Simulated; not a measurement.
Below: the electronic bands of Cu wire along [110], 14 atoms a period.

Method: DFT PBE, plane waves, PAW; bands of a perfect wire; PAW set soft_1. Settings: cutoff 420 eV, 1×1×32 k-mesh, Fermi-Dirac occupations, smearing width 0.05 eV, PAW set soft 1. The program's warnings: xc potential rough in thin density.

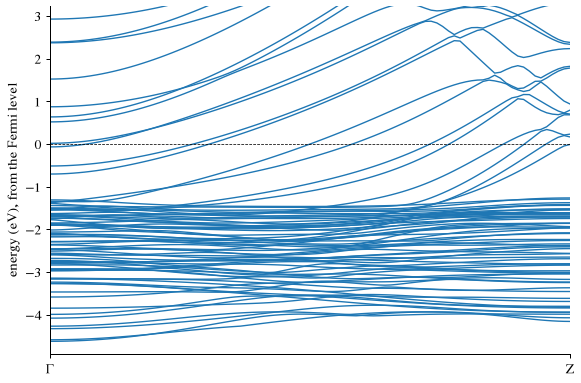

Electronic bands along the path.

Question: What are the main numbers here, and why do they look so?

Of the bands kept, 10 cross the Fermi level on this path. An even count of 266 valence electrons could fill 133 bands, but bands overlap in energy here, so the system is a metal.

Measured cost: 2.5 min on 4 threads of Arm Neoverse V1, shared host (SCF, bands and DOS, PBE, Cu, 14 atoms, k-mesh 1×1×32, cutoff 420 eV).

[Hosts, paths, dates, database ids (printed as entryN), source tags and the programs' standing remarks are cut or masked in the printed files.]
